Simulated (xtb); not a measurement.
## Run report: C4H10Si, calculation of the molecule and its ions (part 1 of 2)

The run: calculation of the molecule and its ions of C4H10Si. Method and program: GFN1-xTB (xtb 6.7.1).

The run did not end well. The geometry was optimised with GFN2-xTB.

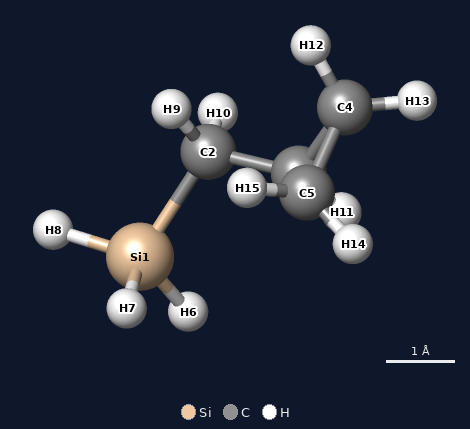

The input geometry (ball-and-stick view, seen at a tilt; atoms are numbered from 1 in the order of the input).

## Input file (coord)
```
$coord
     -1.388287297456      3.945823737264      0.416533432390  si
      0.888738196411      1.258538701740      1.149066867340  c
      0.890420052662     -0.749163024847     -0.875434524494  c
      1.577467779793     -3.423805792597     -0.239352710945  c
     -1.104620508889     -2.755371867794     -0.870313366696  c
     -0.630015792689      5.173748875784     -1.945227380906  h
     -3.953949559599      2.945894055679      0.155524460057  h
     -1.303533080767      5.780710009753      2.486974066314  h
      0.391815814680      0.393063033922      2.954700179420  h
      2.803503192189      2.003374253761      1.363928727710  h
      1.493129302851     -0.062474345680     -2.709375933921  h
      2.021893569782     -3.864130876896      1.703569204089  h
      2.653043198146     -4.513062828093     -1.588636061189  h
     -1.872208363450     -3.390414331975     -2.650624348706  h
     -2.467377606401     -2.742710702759      0.648667389539  h
$end
```

Machine: 1 thread of Intel Xeon @ 2.50GHz (Skylake/Cascade Lake), 189 GiB of memory available, shared host.

Launched with:
```bash
xtb coord -c 0 --acc 0.1 --vipea -P 1 > out.txt 2> xtb.err
```

## Output
```
* xtb version 6.7.1
   ID    Z sym.   atoms
    1   14 si     1
    2    6 c      2-5
    3    1 h      6-15

           -------------------------------------------------
          |                Calculation Setup                |
           -------------------------------------------------

          program call               : xtb coord -c 0 --acc 0.1 --vipea -P 1
          coordinate file            : coord
          omp threads                :                     1

           -------------------------------------------------
          |                 G F N 1 - x T B                 |
           -------------------------------------------------

      * Hamiltonian:
        H0-scaling (s, p, d)           1.850000    2.250000    2.000000
        zeta-weighting                 0.000000
      * Dispersion:
        s8                             2.400000
        a1                             0.630000
        a2                             5.000000
        s9                             0.000000
      * Repulsion:
        kExp                           1.500000
        rExp                           1.000000
      * Coulomb:
        alpha                          2.000000
        third order                    atomic
        anisotropic                    false
      * Halogen bond correction:
        rad-scale                      1.300000
        damping                        0.440000

          ...................................................
          :                      SETUP                      :
          :.................................................:
          :  # basis functions                  46          :
          :  # atomic orbitals                  45          :
          :  # shells                           31          :
          :  # electrons                        30          :
          :  # halogen bonds                     0          :
          :  max. iterations                   250          :
          :  Hamiltonian                  GFN1-xTB          :
          :  restarted?                      false          :
          :  GBSA solvation                  false          :
          :  PC potential                    false          :
          :  electronic temp.          300.0000000     K    :
          :  accuracy                    0.1000000          :
          :  -> integral cutoff          0.3500000E+02      :
          :  -> integral neglect         0.1000000E-08      :
          :  -> SCF convergence          0.1000000E-06 Eh   :
          :  -> wf. convergence          0.2000000E-05 e    :
          :  Broyden damping             0.4000000          :
          :  net charge                          0          :
          :  unpaired electrons                  0          :
          ...................................................

 iter      E             dE          RMSdq      gap      omega  full diag
   1    -15.8649736 -0.158650E+02  0.784E+00    5.65       0.0  T
   2    -15.8927661 -0.277925E-01  0.472E+00    6.06       1.0  T
   3    -15.8929189 -0.152862E-03  0.532E-01    5.97       1.0  T
   4    -15.8949492 -0.203032E-02  0.978E-02    6.13       1.0  T
   5    -15.8950310 -0.817845E-04  0.856E-03    6.08       3.0  T
   6    -15.8950319 -0.910944E-06  0.219E-03    6.07      11.8  T
   7    -15.8950320 -0.269809E-07  0.917E-04    6.07      28.2  T
   8    -15.8950320 -0.403267E-08  0.222E-04    6.07     116.3  T
   9    -15.8950320 -0.133294E-09  0.360E-05    6.07     717.3  T
  10    -15.8950320 -0.978417E-11  0.620E-06    6.07    4167.0  T
  11    -15.8950320 -0.817124E-13  0.325E-06    6.07    7937.6  T

   *** convergence criteria satisfied after 11 iterations ***

         #    Occupation            Energy/Eh            Energy/eV
      -------------------------------------------------------------
         1        2.0000           -0.6712343             -18.2652
       ...           ...                  ...                  ...
         9        2.0000           -0.4912137             -13.3666
        10        2.0000           -0.4873672             -13.2619
        11        2.0000           -0.4770083             -12.9801
        12        2.0000           -0.4708524             -12.8125
        13        2.0000           -0.4703694             -12.7994
        14        2.0000           -0.4507983             -12.2668
        15        2.0000           -0.4233877             -11.5210 (HOMO)
        16                         -0.2001987              -5.4477 (LUMO)
        17                         -0.1794630              -4.8834
        18                         -0.1783183              -4.8523
        19                         -0.1214253              -3.3042
        20                         -0.1186829              -3.2295
       ...                                ...                  ...
        45                          1.3809171              37.5767
      -------------------------------------------------------------
                  HL-Gap            0.2231890 Eh            6.0733 eV
             Fermi-level           -0.3117932 Eh           -8.4843 eV

 SCC (total)                   0 d,  0 h,  0 min,  0.076 sec
 SCC setup                      ...        0 min,  0.000 sec (  0.313%)
 Dispersion                     ...        0 min,  0.000 sec (  0.155%)
 classical contributions        ...        0 min,  0.000 sec (  0.066%)
 integral evaluation            ...        0 min,  0.013 sec ( 17.530%)
 iterations                     ...        0 min,  0.022 sec ( 29.443%)
 molecular gradient             ...        0 min,  0.040 sec ( 51.874%)
 printout                       ...        0 min,  0.000 sec (  0.574%)

         :::::::::::::::::::::::::::::::::::::::::::::::::::::
         ::                     SUMMARY                     ::
         :::::::::::::::::::::::::::::::::::::::::::::::::::::
         :: total energy             -15.680996885768 Eh    ::
         :: gradient norm              0.023064700764 Eh/a0 ::
         :: HOMO-LUMO gap              6.073281483641 eV    ::
         ::.................................................::
         :: SCC energy               -15.895031968617 Eh    ::
         :: -> electrostatic           0.003911735275 Eh    ::
         :: repulsion energy           0.219344263416 Eh    ::
         :: dispersion energy         -0.005309180568 Eh    ::
         :: halogen bond corr.         0.000000000000 Eh    ::
         :: add. restraining           0.000000000000 Eh    ::
         :: total charge               0.000000000000 e     ::
         :::::::::::::::::::::::::::::::::::::::::::::::::::::

           -------------------------------------------------
          |        vertical delta SCC IP calculation        |
           -------------------------------------------------

 iter      E             dE          RMSdq      gap      omega  full diag
   1    -15.3491031 -0.153491E+02  0.107E+00    6.07       0.0  T
   2    -15.3685677 -0.194646E-01  0.680E-01    6.50       1.0  T
   3    -15.3697234 -0.115565E-02  0.474E-01    6.43       1.0  T
   4    -15.3695558  0.167606E-03  0.265E-01    6.51       1.0  T
   5    -15.3698902 -0.334417E-03  0.451E-02    6.45       1.0  T
   6    -15.3699153 -0.251494E-04  0.170E-02    6.46       1.5  T
   7    -15.3699164 -0.110176E-05  0.163E-03    6.46      15.8  T
   8    -15.3699165 -0.369165E-07  0.349E-04    6.46      74.0  T
   9    -15.3699165 -0.743686E-09  0.991E-05    6.46     260.6  T
  10    -15.3699165 -0.379661E-10  0.412E-05    6.46     626.2  T
  11    -15.3699165 -0.593303E-11  0.104E-05    6.46    2492.0  T
  12    -15.3699165 -0.239808E-12  0.391E-06    6.46    6610.1  T
     SCC iter.                  ...        0 min,  0.010 sec
     gradient                   ...        0 min,  0.019 sec
------------------------------------------------------------------------
empirical IP shift (eV):    4.8455
delta SCC IP (eV):    9.4436
------------------------------------------------------------------------
           -------------------------------------------------
          |        vertical delta SCC EA calculation        |
           -------------------------------------------------

 iter      E             dE          RMSdq      gap      omega  full diag
   1    -15.9276804 -0.159277E+02  0.209E+00    0.57       0.0  T
   2    -15.9806514 -0.529710E-01  0.126E+00    0.55       1.0  T
   3    -15.9886698 -0.801840E-02  0.103E+00    0.55       1.0  T
   4    -15.9924290 -0.375920E-02  0.704E-01    0.59       1.0  T
   5    -15.9980542 -0.562517E-02  0.563E-01    0.64       1.0  T
   6    -16.0143224 -0.162682E-01  0.725E-01    0.65       1.0  T
   7    -15.9938547  0.204677E-01  0.123E+00    0.58       1.0  T
   8    -17.4929243 -0.149907E+01  0.405E+00    0.14       1.0  T
   9    -17.7371763 -0.244252E+00  0.430E+00    0.10       1.0  T
  10    -16.5508273  0.118635E+01  0.277E+00    0.42       1.0  T
  11    -16.5128289  0.379984E-01  0.269E+00    0.43       1.0  T
  12    -16.5727543 -0.599254E-01  0.280E+00    0.39       1.0  T
  13    -17.7504380 -0.117768E+01  0.432E+00    0.12       1.0  T
  14    -17.0799379  0.670500E+00  0.362E+00    0.28       1.0  T
  15    -16.4738141  0.606124E+00  0.260E+00    0.41       1.0  T
  16    -16.5048335 -0.310194E-01  0.263E+00    0.34       1.0  T
  17    -16.1259552  0.378878E+00  0.162E+00    0.42       1.0  T
  18    -16.0940842  0.318710E-01  0.147E+00    0.45       1.0  T
  19    -16.0396441  0.544401E-01  0.115E+00    0.51       1.0  T
  20    -16.0106243  0.290198E-01  0.871E-01    0.56       1.0  T
  21    -15.9997616  0.108627E-01  0.690E-01    0.59       1.0  T
  22    -15.9949717  0.478990E-02  0.643E-01    0.59       1.0  T
  23    -15.9936320  0.133972E-02  0.736E-01    0.59       1.0  T
  24    -15.9923542  0.127781E-02  0.978E-01    0.57       1.0  T
  25    -15.9919750  0.379231E-03  0.111E+00    0.57       1.0  T
  26    -15.9918786  0.964035E-04  0.113E+00    0.56       1.0  T
  27    -15.9924775 -0.598948E-03  0.998E-01    0.57       1.0  T
  28    -15.9931551 -0.677579E-03  0.852E-01    0.58       1.0  T
  29    -15.9942777 -0.112263E-02  0.684E-01    0.59       1.0  T
  30    -15.9960780 -0.180029E-02  0.563E-01    0.61       1.0  T
  31    -15.9979647 -0.188665E-02  0.526E-01    0.62       1.0  T
  32    -15.9988605 -0.895831E-03  0.524E-01    0.63       1.0  T
  33    -16.0008920 -0.203149E-02  0.533E-01    0.63       1.0  T
  34    -15.9997017  0.119030E-02  0.525E-01    0.63       1.0  T
  35    -15.9952923  0.440934E-02  0.597E-01    0.61       1.0  T
  36    -15.9932861  0.200630E-02  0.970E-01    0.58       1.0  T
  37    -16.0027972 -0.951115E-02  0.305E+00    0.47       1.0  T
  38    -39.8993778 -0.238966E+02  0.189E+01    0.54       1.0  T
  39   -210.8484326 -0.170949E+03  0.390E+01    0.96       1.0  T
  40   -130.0175897  0.808308E+02  0.309E+01    0.86       1.0  T
  41   -222.8982816 -0.928807E+02  0.268E+01    0.29       1.0  T
  42   -217.3888923  0.550939E+01  0.273E+01    0.60       1.0  T
  43   -222.1653659 -0.477647E+01  0.478E+01    1.53       1.0  T
  44   -221.7639990  0.401367E+00  0.556E+01    1.91       1.0  T
  45   -221.4234900  0.340509E+00  0.580E+01    1.89       1.0  T
  46   -219.2174669  0.220602E+01  0.665E+01    1.31       1.0  T
  47   -218.1228571  0.109461E+01  0.695E+01    1.12       1.0  T
  48   -221.9857791 -0.386292E+01  0.535E+01    1.86       1.0  T
  49   -216.9402757  0.504550E+01  0.738E+01    0.98       1.0  T
  50   -222.1084307 -0.516815E+01  0.489E+01    1.65       1.0  T
  51   -216.1442509  0.596418E+01  0.770E+01    0.94       1.0  T
  52   -221.5607168 -0.541647E+01  0.571E+01    1.90       1.0  T
  53   -221.1523988  0.408318E+00  0.609E+01    1.77       1.0  T
  54   -222.2726591 -0.112026E+01  0.515E+01    1.77       1.0  T
  55   -222.2967910 -0.241319E-01  0.524E+01    1.78       1.0  T
  56   -210.2269243  0.120699E+02  0.391E+01    0.71       1.0  T
  57   -223.1441301 -0.129172E+02  0.268E+01    0.08       1.0  T
  58   -200.2986155  0.228455E+02  0.272E+01    0.90       1.0  T
  59    -15.9879100  0.184311E+03  0.244E+00    0.34       1.0  T
  60   -208.9521045 -0.192964E+03  0.271E+01    0.82       1.0  T
  61   -152.9964952  0.559556E+02  0.254E+01    0.87       1.0  T
  62   -192.2065726 -0.392101E+02  0.273E+01    1.00       1.0  T
```

The xtb run behind this (15 atoms in its input) lasted 0.88 s of wall time on one thread of Intel Xeon at 2.5 GHz (Skylake/Cascade Lake). The machine was shared, so the time is rough.
